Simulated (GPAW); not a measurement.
# 1 ML Fe on Ir(001), 3 substrate layers: exchange couplings by hand from total energies

Can a spin model with one coupling foretell the energy of a further order of 1 ML Fe on Ir(001), 3 substrate layers?

Method: PBE; plane waves with GPAW's PAW setups, scalar-relativistic, in GPAW 26.7.0.

## (1) The starting structure

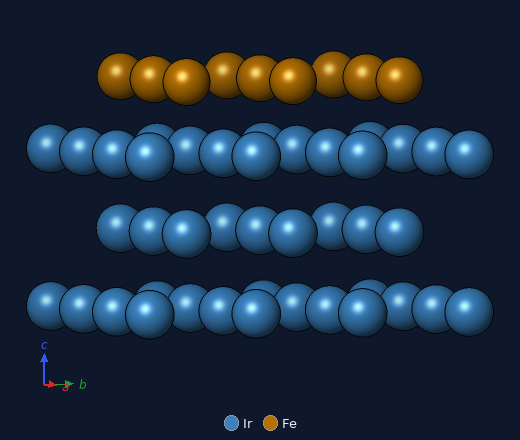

The starting structure, seen from the side, with the c axis up (iridium blue, iron orange). 3×3×1 cells are drawn. Some periodic images of atoms are drawn too.

The cell holds 4 atoms: 3 Ir and 1 Fe. Its edges and angles: a = 2.709 Å, b = 2.709 Å, c = 19.611 Å, α = 90.0°, β = 90.0°, γ = 90.0°. pseudomorphic film on the substrate's lattice, hard-sphere layer spacings, unrelaxed, 14 A of vacuum. Vacuum lies along c.

## (2) The parallel order

All energies count from this run.

File order1.py:

```python
import json
import numpy as np
from ase import Atoms
from ase.parallel import paropen, parprint
from gpaw import GPAW

atoms = Atoms(['Ir', 'Ir', 'Ir', 'Fe'],
    cell=[[2.709068, 0.0, 0.0],
         [0.0, 2.709068, 0.0],
         [0.0, 0.0, 19.6106]],
    scaled_positions=[[0.0, 0.0, 0.35695],
         [0.5, 0.5, 0.454632],
         [0.0, 0.0, 0.552314],
         [0.5, 0.5, 0.64305]],
    pbc=True,
    magmoms=[0.0, 0.0, 0.0, 2.8])
atoms.calc = GPAW(mode={'name': 'pw', 'ecut': 550},
    xc='PBE',
    kpts={'size': (10, 10, 1), 'gamma': True},
    occupations={'name': 'fermi-dirac', 'width': 0.05},
    convergence={'density': 1e-05, 'energy': 1e-05},
    maxiter=200,
    symmetry={'tolerance': 1e-4},
    txt='order1.txt')
e = atoms.get_potential_energy(force_consistent=True)
res = {'free_energy': e, 'energy_sigma0': atoms.get_potential_energy(), 'fermi_energy': atoms.calc.get_fermi_level()}
res['moments'] = atoms.get_magnetic_moments().tolist()
res['total'] = atoms.get_magnetic_moment()
parprint('site moments (muB):', np.round(res['moments'], 3))
parprint(f"total moment: {res['total']:.3f} muB")
parprint(f'free energy: {e:.6f} eV')
atoms.calc.write('order1.gpw')
with paropen('results.json', 'w') as f:
    json.dump(res, f)
```

Started as:

```console
$ OMP_NUM_THREADS=1 mpirun -n 4 gpaw python order1.py > order1.log
```

What it wrote:

```text
site moments (muB): [ 0.111 -0.05   0.087  2.829]
total moment: 3.103 muB
free energy: -34.751795 eV

--- order1.txt ---
Input parameters:
  mode=PW(ecut=550),
  convergence={'density': 1e-05, 'energy': 1e-05},
  kpts=MonkhorstPack(size=(10, 10, 1), gamma=True),
  maxiter=200,
  occupations=Occupations(name='fermi-dirac', width=0.05),
  symmetry=Symmetry(tolerance=0.0001),
  xc=XC(name='PBE')

[...]
|         21 |        -0.042 |     1.000 |         0.878 |     1.000 |
[...]
|         31 |         3.151 |     0.000 |         3.695 |     0.000 |
|         32 |         3.185 |     0.000 |         3.965 |     0.000 |
|         33 |         3.748 |     0.000 |         3.982 |     0.000 |
|        ... |               |           |               |           |
|         37 |        10.174 |     0.000 |        10.276 |     0.000 |

No gap
No difference between direct/indirect transitions

[key lines of the parts left out:]
Free energy:     -34.751795
Converged in 26 steps
dipole moment: (-19.626335, -19.626335, 0.085642)  # |e|*Ang
Fermi level: 2.152
```

Elapsed: 34 s, on 4 MPI ranks of Intel Xeon 6975P-C (Granite Rapids), shared host; peak memory 1 GiB.

Spin moment in the augmentation sphere by atom:

| atom | spin moment in the augmentation sphere (μB) |
| --- | --- |
| Ir1 | 0.11 |
| Ir2 | -0.05 |
| Ir3 | 0.09 |
| Fe4 | 2.83 |

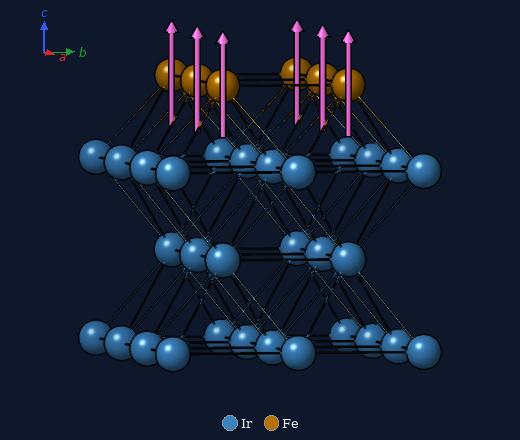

Spin moment in the augmentation sphere as arrows, the longest 2.83 μB. Up and down stand for the sign. Arrows give size and sign along the axis of quantisation, drawn up and down the page. 3×2×1 cells are drawn. Some periodic images of atoms are drawn too.

This step gave:

- magnetization: 3.103 μB
- final state: ferromagnetic

After 26 cycles the largest moment stands at 2.83 μB.

## (3) The orders used for the fit

The other orders were run with the same settings, on meshes that hold the same points. Free energies (smearing 0.05 eV, its entropy term included) are divided by the number of Fe atoms; q is in fractions of the reciprocal vectors of the first run's cell.

| order | atoms | mesh | free energy (eV) | eV per Fe | largest moment (μB) |
| --- | --- | --- | --- | --- | --- |
| F + | 4 | 10×10×1 | -34.7518 | -34.7518 | 2.83 |
| AF q=(0,1/2,0) +- | 8 | 10×5×1 | -69.5414 | -34.7707 | 2.77 |

## (4) Counting neighbours

With E = −Σ J e_i·e_j over ordered pairs of unit vectors, turning a neighbour from parallel to opposed costs 2J a Fe atom. So an order lies 2 Σ n J over the parallel one, n being the opposed neighbours in each shell.

| shell | distance (Å) | neighbours | opposed in AF q=(0,1/2,0) +- | opposed in AF q=(1/2,1/2,0) +- |
| --- | --- | --- | --- | --- |
| J1 | 2.71 | 4 | 2 | 4 |
| J2 | 3.83 | 4 | 4 | 0 |

Only J1 is kept.

## (5) Solving

```
2 × 2 × J1 = -18.89 meV    (AF q=(0,1/2,0) +-)
J1 = -4.72 meV
```

## (6) The test

The couplings now give the orders that were left out:

```
2 × 4 × (-4.72) = -37.76 meV    (AF q=(1/2,1/2,0) +-)
```

The runs themselves:

| order | atoms | mesh | free energy (eV) | eV per Fe | largest moment (μB) | over the parallel order (meV) | foretold (meV) |
| --- | --- | --- | --- | --- | --- | --- | --- |
| AF q=(1/2,1/2,0) +- | 8 | 5×10×1 | -69.5397 | -34.7699 | 2.83 | -18.08 | -37.76 |

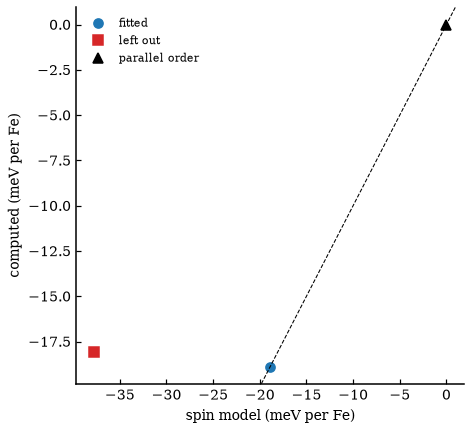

Computed energies of the orders against the model; the dashed line marks agreement.

## (7) One more shell

The miss asks for the next shell, which takes one more order into the fit and leaves none for a test.

```
2 × 2 × J1 + 2 × 4 × J2 = -18.89 meV    (AF q=(0,1/2,0) +-)
2 × 4 × J1 = -18.08 meV    (AF q=(1/2,1/2,0) +-)
J1 = -2.26 meV
J2 = -1.23 meV
```

## (8) Results

```
J1 (Fe–Fe at 2.71 Å)                : -4.72 meV
largest miss on the orders left out : 20 meV
J1 with 2 shells                    : -2.26 meV
J2 with 2 shells                    : -1.23 meV
```

In words: The model misses the order left out by 20 meV, 104 % of the span of the orders, so it fails: these couplings alone don't describe the crystal. With the next shell added the couplings are J1 = -2.26 and J2 = -1.23 meV, untested. The first dropped shell that the test feels is J2 at 3.83 Å. The site moments spread by 2.2 % over the orders. In a metal couplings reach far, and the mesh was not tested. The couplings are effective ones: further shells with opposed neighbours are folded into them or show in the miss. No mean-field temperature is given: it needs a model that holds, an unfrustrated order and couplings in all three dimensions.

[Logs and program files are shortened in this print: banners, set-up blocks, solver, clock and traceback lines can be left out without a mark of their own.]

[Logs are printed without paths, hosts, clocks, repeated set-up lines and the standing remarks that a program may print on its own settings, such as how far it seeks lower states.]

[Hosts, paths, dates, database ids (printed as entryN), source tags and the programs' standing remarks are cut or masked in the printed files.]

[Where a cell is said to come from a database of computed structures, the database is the Materials Project.]
